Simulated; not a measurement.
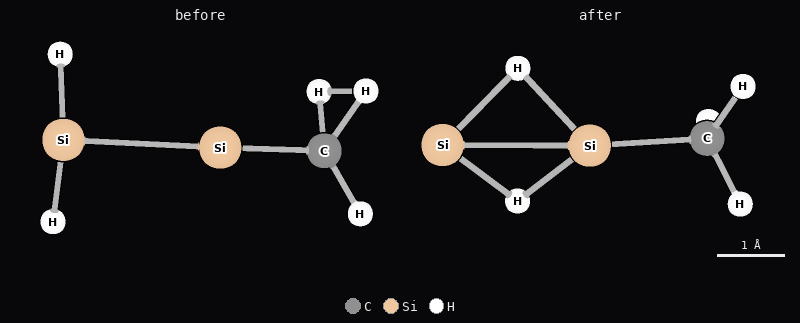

The structure of CH5Si2 (charge +1) before (left) and after (right) a relaxation, at one scale.

The picture is a ball-and-stick view, seen face on.

Theory: RKS PBE-D4/def2-SVP.

Input
```yaml
crystal:
  periodic: [false, false, false]
  atoms:
    - {symbol: C, position_ang: [-1.133250, 1.301573, -1.215993]}
    - {symbol: Si, position_ang: [0.041012, 0.192339, -0.729060]}
    - {symbol: Si, position_ang: [0.940589, -1.097342, 1.067915]}
    - {symbol: H, position_ang: [-2.040643, 0.978383, -1.727508]}
    - {symbol: H, position_ang: [-0.910501, 2.365466, -1.304117]}
    - {symbol: H, position_ang: [1.287239, -0.006248, 2.004291]}
    - {symbol: H, position_ang: [-0.914095, 2.044099, -0.491958]}
    - {symbol: H, position_ang: [-0.255217, -1.893334, 1.420434]}
basis:
  gaussian: {orbitals: def2-SVP}
total_charge: 1
hamiltonian: {xc: pbe, dispersion: d4}
relax: {f_tol: 0.03, max_steps: 250}
```

Launched with:
```bash
dft run in.yaml --threads 2 --pin off --events-out ev --progress --plain --max-ram 4352MiB
```

What changed between the two?

Answer. After 12 geometry steps the energy has fallen by 115.9 kcal/mol. The largest force component goes from 6.1 to 0.014 eV/Å. The largest move after the best rigid fit is that of H8, 1.01 Å. By element the largest moves are H 1.01 Å, Si 0.51 Å, C 0.36 Å. Among the contacts that change: Si2–H6 3.011 → 1.713 Å, H5–H7 0.873 → 1.819 Å, Si3–H6 1.479 → 1.733 Å, Si2–Si3 2.388 → 2.200 Å. Bond angles that change, for instance: H5–C1–H7 47.9° → 110.1°, Si2–Si3–H6 99.6° → 49.9°, H6–Si3–H8 115.8° → 71.2°. Cost: 16 s on 2 threads of Arm Neoverse V1, with other jobs on the host.
